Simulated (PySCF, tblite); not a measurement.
# C₄H₈AlBrO: geometry, infrared bands and NMR shifts

Aim: predict the infrared bands and NMR shifts of C₄H₈AlBrO (`[Br][Al]1[CH2]CCC[O]1`).

Programs: tblite 0.8.0 and PySCF 2.14.0, with density-fitted response routines of our own. Each step states its level of theory. These are calculated values for one molecule in the gas phase, unless marked as measured. Atoms are numbered from 0 throughout.

## (1) The starting structure

15 atoms, charge 0, multiplicity 1; geometry from: force field or distance geometry start.

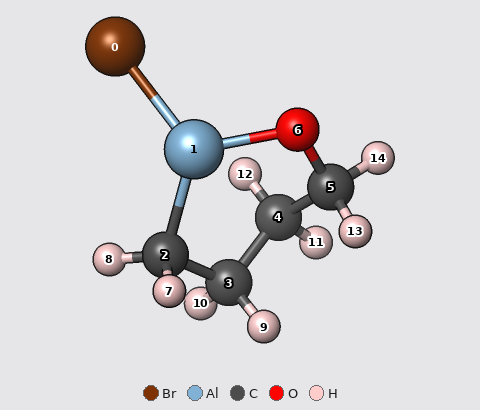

The starting geometry (bromine brown, aluminium light blue, carbon dark grey, oxygen red, hydrogen pink), atoms numbered; sticks join atoms by distance.

## (2) Optimising the geometry with GFN2-xTB

What the job is given:

```
{"job": {"kind": "relax", "xc": "GFN2-xTB", "basis": "xTB"}, "charge": 0, "multiplicity": 1}
Br    -0.546300     3.715300     0.494200
Al    -0.341700     1.423100     1.046800
C     -1.595400     0.083300     0.261600
C     -0.713500    -0.858700    -0.559300
C      0.670500    -0.283300    -0.725000
C      1.541600    -0.326000     0.479500
O      1.394900     0.809700     1.316000
H     -2.005400    -0.542800     1.100500
H     -2.403600     0.527700    -0.318900
H     -0.650100    -1.861500    -0.081700
H     -1.159300    -0.889900    -1.571500
H      1.162600    -0.963000    -1.485200
H      0.623500     0.698100    -1.194600
H      1.421200    -1.249600     1.080700
H      2.596700    -0.274300     0.135000
```

Launch:

```
$ OMP_NUM_THREADS=1 python probes_run.py task.json out
```

The driver reads the jobs from task.json and runs them one after another.

What it wrote:

```text
step      E/eV     max force
  0    -596.98041    2.909
  1    -597.33605    2.134
  2    -597.55734    1.154
  3    -597.61718    0.741
  4    -597.66375    0.474
  5    -597.68238    0.483
  6    -597.70689    0.348
  7    -597.71757    0.281
  8    -597.72863    0.259
  9    -597.73590    0.218
 10    -597.74127    0.205
 11    -597.74528    0.161
 12    -597.74983    0.186
 13    -597.75582    0.213
 14    -597.76371    0.243
 15    -597.77308    0.320
 16    -597.78392    0.282
 17    -597.79563    0.285
 18    -597.80618    0.307
 19    -597.81439    0.252
 20    -597.82113    0.204
 21    -597.82788    0.217
 22    -597.83561    0.222
 23    -597.84354    0.270
 24    -597.85020    0.218
 25    -597.85516    0.132
 26    -597.85910    0.135
 27    -597.86313    0.170
 28    -597.86718    0.206
 29    -597.86988    0.167
 30    -597.87413    0.145
 31    -597.87912    0.211
 32    -597.88525    0.219
 33    -597.89096    0.191
 34    -597.89483    0.140
 35    -597.89804    0.125
 36    -597.90096    0.189
 37    -597.90402    0.195
 38    -597.90680    0.112
 39    -597.90912    0.107
 40    -597.91124    0.116
 41    -597.91381    0.155
 42    -597.91721    0.151
 43    -597.92136    0.138
 44    -597.92574    0.164
 45    -597.93044    0.172
 46    -597.93517    0.187
 47    -597.94118    0.224
 48    -597.94678    0.224
 49    -597.95298    0.184
 50    -597.95709    0.164
 51    -597.96275    0.184
 52    -597.96888    0.165
 53    -597.97434    0.204
 54    -597.98185    0.202
 55    -597.99057    0.281
 56    -598.00156    0.285
 57    -598.01025    0.325
 58    -598.02329    0.285
 59    -598.03253    0.191
 60    -598.04205    0.374
 61    -598.04587    0.203
 62    -598.05141    0.114
 63    -598.05551    0.093
 64    -598.05643    0.091
 65    -598.05769    0.087
 66    -598.05921    0.109
 67    -598.06075    0.130
 68    -598.06229    0.099
 69    -598.06401    0.103
 70    -598.06540    0.090
 71    -598.06699    0.079
 72    -598.06804    0.090
 73    -598.06903    0.107
 74    -598.07009    0.108
 75    -598.07104    0.074
 76    -598.07152    0.040
 77    -598.07171    0.043
 78    -598.07185    0.038
 79    -598.07202    0.029
 80    -598.07216    0.025
 81    -598.07225    0.023
 82    -598.07231    0.019
 83    -598.07237    0.021
 84    -598.07243    0.018
 85    -598.07248    0.016
 86    -598.07251    0.011
 87    -598.07253    0.009
```

Hardware: 1 thread of Arm Neoverse N1, shared host.

Along the way: (not every step is listed)

| step | energy from step 0 (eV) | largest force (eV/Å) |
| --- | --- | --- |
| 0 | 0.0000 | 2.9089 |
| 1 | -0.3556 | 2.1342 |
| 2 | -0.5769 | 1.1539 |
| 3 | -0.6368 | 0.7408 |
| 4 | -0.6833 | 0.4739 |
| 5 | -0.7020 | 0.4830 |
| 6 | -0.7265 | 0.3480 |
| 7 | -0.7372 | 0.2807 |
| 8 | -0.7482 | 0.2595 |
| 15 | -0.7927 | 0.3202 |
| 22 | -0.8552 | 0.2216 |
| 29 | -0.8895 | 0.1674 |
| 36 | -0.9206 | 0.1895 |
| 43 | -0.9410 | 0.1383 |
| 50 | -0.9767 | 0.1644 |
| 57 | -1.0298 | 0.3248 |
| 64 | -1.0760 | 0.0906 |
| 71 | -1.0866 | 0.0785 |
| 78 | -1.0914 | 0.0381 |
| 82 | -1.0919 | 0.0194 |
| 83 | -1.0920 | 0.0207 |
| 84 | -1.0920 | 0.0180 |
| 85 | -1.0921 | 0.0163 |
| 86 | -1.0921 | 0.0114 |
| 87 | -1.0921 | 0.0085 |

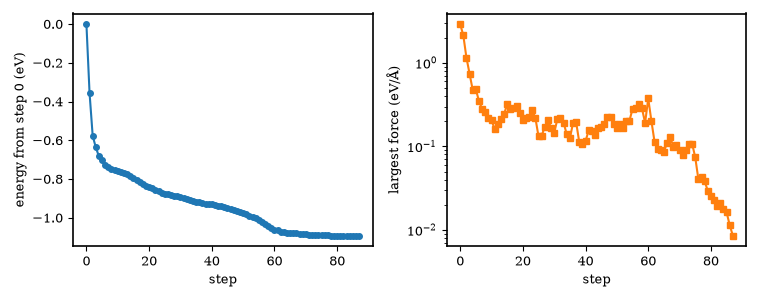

Energy and largest force along the relaxation.

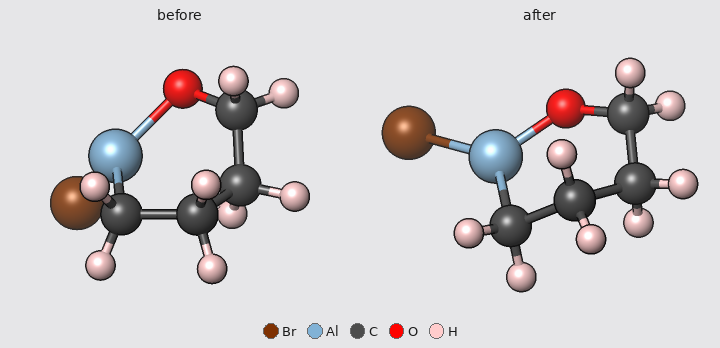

Before and after, at one scale.

Distances of close pairs at the start and the end, largest changes first:

| bond | before (Å) | after (Å) | change (Å) |
| --- | --- | --- | --- |
| Al1–O6 | 1.861 | 1.663 | -0.199 |
| Br0–Al1 | 2.367 | 2.245 | -0.122 |
| C4–C5 | 1.487 | 1.529 | +0.042 |
| C4–H11 | 1.132 | 1.092 | -0.041 |
| C2–H7 | 1.124 | 1.095 | -0.029 |
| C3–C4 | 1.508 | 1.534 | +0.026 |
| C3–H9 | 1.113 | 1.094 | -0.018 |
| C2–C3 | 1.529 | 1.546 | +0.017 |

The final coordinates are the input of the step that follows.

## (3) Vibrational analysis with GFN2-xTB

What the job is given:

```
{"job": {"kind": "ir", "xc": "GFN2-xTB", "basis": "xTB"}, "charge": 0, "multiplicity": 1}
Br    -0.748408     3.411850     2.203315
Al    -0.398608     1.540873     1.013213
C     -1.574310     0.338282    -0.072138
C     -0.717263    -0.927038    -0.307116
C      0.686448    -0.626604    -0.847524
C      1.654737    -0.178340     0.247763
O      1.142641     0.920128     0.954061
H     -2.529712     0.047082     0.376633
H     -1.832370     0.774792    -1.045266
H     -0.618137    -1.481196     0.630990
H     -1.232063    -1.580323    -1.018400
H      1.100558    -1.514144    -1.329648
H      0.618546     0.172429    -1.591151
H      1.825843    -0.996547     0.956276
H      2.617683     0.106746    -0.192919
```

What it wrote:

```text
mode    cm-1     km/mol
  1      67.3      1.53
  2      91.1      9.01
  3     167.0      5.47
  4     181.4      5.58
  5     221.2     16.95
  6     313.3      3.83
  7     347.7      6.12
  8     431.7     30.19
  9     492.7     16.65
 10     598.8     69.68
 11     650.6     67.41
 12     731.8     71.10
 13     846.4      4.92
 14     879.4      1.10
 15     920.5     20.95
 16     981.2     17.31
 17     998.8      1.67
 18    1099.5     26.90
 19    1115.4     40.90
 20    1149.2     23.89
 21    1155.8     87.31
 22    1212.8      4.59
 23    1230.2      7.90
 24    1262.5      4.88
 25    1326.2      1.27
 26    1337.5     10.43
 27    1346.1      5.01
 28    1451.0      3.22
 29    1462.6      3.94
 30    1480.8      0.39
 31    1491.5      0.47
 32    2891.8     13.29
 33    2902.3     41.11
 34    2920.9     42.68
 35    2927.5     25.39
 36    2934.1     56.99
 37    2951.2      9.84
 38    2956.6     79.02
 39    2981.7     54.04
```

Hardware: 1 thread of Arm Neoverse N1, shared host.

Which atoms move in the most intense modes:

| cm⁻¹ | km/mol | atoms |
| --- | --- | --- |
| 599 | 69.7 | H8 22 %, C2 20 %, H7 19 %, Al1 14 % |
| 651 | 67.4 | Al1 41 %, C2 38 %, H7 14 % |
| 732 | 71.1 | Al1 47 %, O6 26 %, C5 17 % |
| 1156 | 87.3 | C5 21 %, O6 16 %, H7 14 % |
| 2921 | 42.7 | H13 65 %, H14 29 % |
| 2934 | 57.0 | H10 64 %, H9 23 % |
| 2957 | 79.0 | H12 44 %, H9 39 % |
| 2982 | 54.0 | H11 91 % |

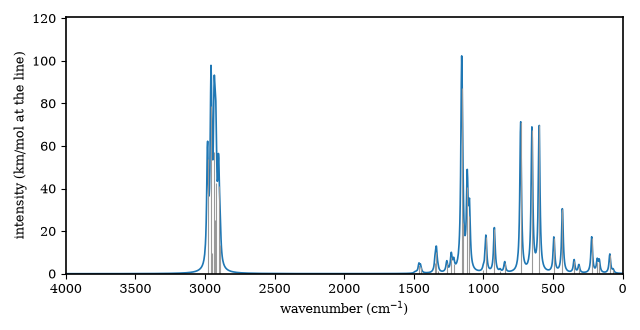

The infrared spectrum from these modes, unscaled. Lines are broadened to a width of 14 cm⁻¹ (Lorentzian).

## (4) NMR shieldings: PBE0/pcSseg-1

Same as in step 3 but for these lines:

```diff
@@ -1,2 +1,2 @@
-{"job": {"kind": "ir", "xc": "GFN2-xTB", "basis": "xTB"}, "charge": 0, "multiplicity": 1}
+{"job": {"kind": "nmr", "xc": "PBE0", "basis": "pcSseg-1"}, "charge": 0, "multiplicity": 1}
 Br    -0.748408     3.411850     2.203315
```

Level: GIAO PBE0/pcSseg-1 NMR shielding, non-relativistic, gas phase.

What it wrote:

```text
coarse grid: 59360 points
cycle   1  E = -3048.0415773411  dE = -4.261e-01  |g| = 1.041e+00  |ddm| = 3.552e+00
cycle   2  E = -3047.7820074027  dE =  2.596e-01  |g| = 1.428e+00  |ddm| = 1.682e+00
cycle   3  E = -3048.1602295460  dE = -3.782e-01  |g| = 3.168e-01  |ddm| = 1.346e+00
cycle   4  E = -3048.1767587277  dE = -1.653e-02  |g| = 7.896e-02  |ddm| = 2.587e-01
cycle   5  E = -3048.1780994673  dE = -1.341e-03  |g| = 2.873e-02  |ddm| = 8.974e-02
cycle   6  E = -3048.1782997774  dE = -2.003e-04  |g| = 4.302e-03  |ddm| = 2.847e-02
cycle   7  E = -3048.1783040810  dE = -4.304e-06  |g| = 1.711e-03  |ddm| = 5.970e-03
final grid: 123984 points
cycle   8  E = -3048.1782584133  dE =  1.286e-07  |g| = 1.995e-03  |ddm| = 4.054e-03
cycle   9  E = -3048.1782579617  dE =  4.516e-07  |g| = 2.450e-03  |ddm| = 4.138e-03
cycle  10  E = -3048.1782593607  dE = -1.399e-06  |g| = 2.172e-04  |ddm| = 2.298e-03
cycle  11  E = -3048.1782593697  dE = -9.036e-09  |g| = 2.581e-05  |ddm| = 1.532e-04
cycle  12  E = -3048.1782593699  dE = -1.364e-10  |g| = 8.817e-06  |ddm| = 3.133e-05
converged SCF energy = -3048.1782593699

GIAO shielding tensors (ppm)
atom      isotropic    diamagn.    paramagn.     s11        s22        s33       span
  0 Br    2693.336    3124.959    -431.623   2436.858   2616.998   3026.152    589.295
  1 Al     393.623     795.643    -402.020    357.895    377.678    445.296     87.401
  2 C      167.177     250.545     -83.368    146.436    165.994    189.100     42.664
  3 C      157.401     247.594     -90.193    149.476    157.667    165.061     15.585
  4 C      147.269     250.287    -103.018    138.193    148.924    154.690     16.497
  5 C      112.823     240.429    -127.606     85.956    104.653    147.861     61.906
  6 O      223.086     396.368    -173.282    100.446    261.384    307.427    206.981
  7 H       30.601      29.586       1.014     25.755     28.587     37.460     11.705
  8 H       30.662      30.383       0.278     26.833     29.065     36.087      9.254
  9 H       30.193      31.559      -1.365     26.967     28.508     35.105      8.139
 10 H       29.421      30.472      -1.051     23.683     28.108     36.473     12.790
 11 H       30.011      30.536      -0.525     25.627     27.822     36.582     10.955
 12 H       30.364      31.819      -1.455     27.531     28.846     34.715      7.184
 13 H       27.368      28.698      -1.330     22.518     26.286     33.300     10.783
 14 H       27.221      27.741      -0.520     21.947     26.676     33.039     11.092
```

Run time: 58 s. Hardware: 1 thread of Arm Neoverse N1, shared host; peak memory 0.99 GiB.

Shifts follow as δ = σ(reference) − σ, with reference shieldings (ppm) from runs at the same level and on the same kind of geometry: 1H TMS 31.72, 13C TMS 186.9, 17O H2O 336.1, 27Al AlH4- 490.0, 79Br HBr 2622. The references are single molecules in the gas phase, so shifts against H2O, NH3, PH3, H3PO4 or CFCl3 are not on the usual liquid scales and can be off by tens of ppm. Shifts against hydride references such as AlH4− lie on their own scale. Atoms listed in one row are averaged.

| atoms | environment | σ (ppm) | δ (ppm) |
| --- | --- | --- | --- |
| C5 | sp3 CH2 bonded to O | 112.8 | 74.1 |
| C4 | sp3 CH2 in a ring | 147.3 | 39.7 |
| C3 | sp3 CH2 in a ring | 157.4 | 29.5 |
| C2 | sp3 CH2 bonded to Al | 167.2 | 19.7 |
| H13, H14 | hydrogen on an sp3 CH2 bonded to O | 27.29 | 4.42 |
| H9, H10 | hydrogen on an sp3 CH2 in a ring | 29.81 | 1.91 |
| H11, H12 | hydrogen on an sp3 CH2 in a ring | 30.19 | 1.53 |
| H7, H8 | hydrogen on an sp3 CH2 bonded to Al | 30.63 | 1.09 |
| Br0 | bromine bonded to Al | 2693 | -71 |
| Al1 | aluminium bonded to C, Br, O, in a 6-membered ring | 393.6 | 96.3 |
| O6 | oxygen bonded to C, Al, in a 6-membered ring | 223.1 | 113.0 |

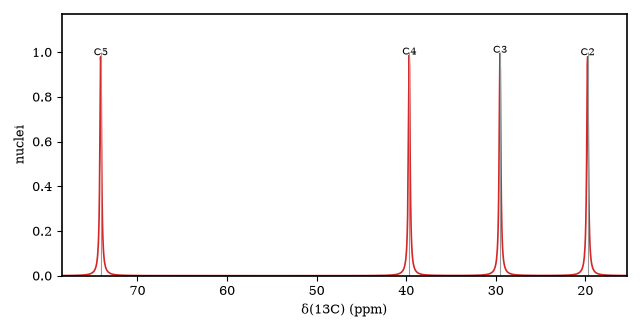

13C lines at the computed shifts, without couplings. Lines are broadened to a width of 0.22 ppm (Lorentzian).

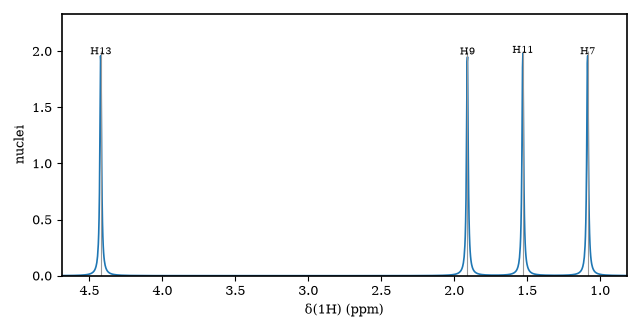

1H lines at the computed shifts, without couplings. Lines are broadened to a width of 0.01 ppm (Lorentzian).

Charges from the same density, by scheme (e):

| atoms | Mulliken | IAO | Hirshfeld | ESP fit |
| --- | --- | --- | --- | --- |
| Br0 | -0.38 | -0.28 | -0.17 | -0.26 |
| Al1 | 1.10 | 1.01 | 0.54 | 0.78 |
| C2 | -0.59 | -0.61 | -0.21 | -0.60 |
| C3 | -0.24 | -0.24 | -0.07 | 0.45 |
| C4 | -0.30 | -0.27 | -0.08 | -0.28 |
| C5 | 0.14 | -0.03 | 0.01 | 0.41 |
| O6 | -0.71 | -0.67 | -0.31 | -0.63 |

Mulliken charges:

Br0 -0.38; Al1 1.10; C2 -0.59; C3 -0.24; C4 -0.30; C5 0.14; O6 -0.71; H7 0.14; H8 0.14; H9 0.12; H10 0.13; H11 0.12; H12 0.12; H13 0.10; H14 0.11

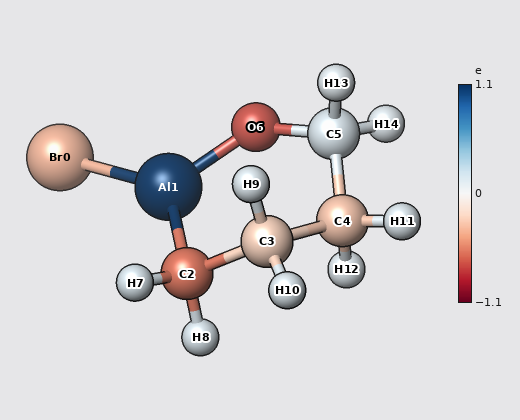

Mulliken charges, as colours on the atoms.

Mayer bond orders: Br0–Al1 0.98, Al1–C2 0.86, C2–C3 1.00, C3–C4 1.00, C4–C5 1.04, C5–O6 0.89, O6–Al1 0.95.

Ring of atoms Al1, C2, C3, C4, C5, O6: NICS(0) -2.1, NICS(1) -2.0, NICS(1)zz 3.1 ppm (means of both faces).

## (5) Results

| quantity | value |
| --- | --- |
| strongest single infrared mode (GFN2-xTB) | 1156 cm⁻¹, 87 km/mol |
| zero-point energy (GFN2-xTB) | 72.2 kcal/mol |
| 13C shifts against TMS (PBE0/pcSseg-1) | 74.1, 39.7, 29.5, 19.7 ppm |
| 1H shifts against TMS (PBE0/pcSseg-1, means over atoms taken as alike) | 4.42, 1.91, 1.53, 1.09 ppm |
| 79Br shifts against HBr (PBE0/pcSseg-1) | -71 ppm |
| 27Al shifts against AlH4- (PBE0/pcSseg-1) | 96.3 ppm |
| 17O shifts against H2O (PBE0/pcSseg-1) | 113.0 ppm |

What this shows: Relaxing lowered the energy by 1.092 eV in 87 steps; the close pair that moved most is Al1–O6, from 1.861 to 1.663 Å. All 39 modes are real, so the xTB geometry is a minimum. The strongest single mode, at 1156 cm⁻¹, has its largest shares on C5, O6 and H7 (the list is cut at 3 atoms). GFN2-xTB is a fitted tight-binding method: band positions and strengths are rough. Its intensities can rank the bands wrongly. The most deshielded carbon is C5 (sp3 CH2 bonded to O), at 74.1 ppm: deshielded by the electronegative neighbour. The most deshielded hydrogen is H13, H14 (mean) (hydrogen on an sp3 CH2 bonded to O), at 4.42 ppm: its carbon carries O, an electronegative neighbour. At PBE0/pcSseg-1: The largest span, 589 ppm, is at Br0, where the paramagnetic term is -432 ppm. Spin-orbit coupling is left out, which matters for shieldings and couplings at and beside the heavy atoms.
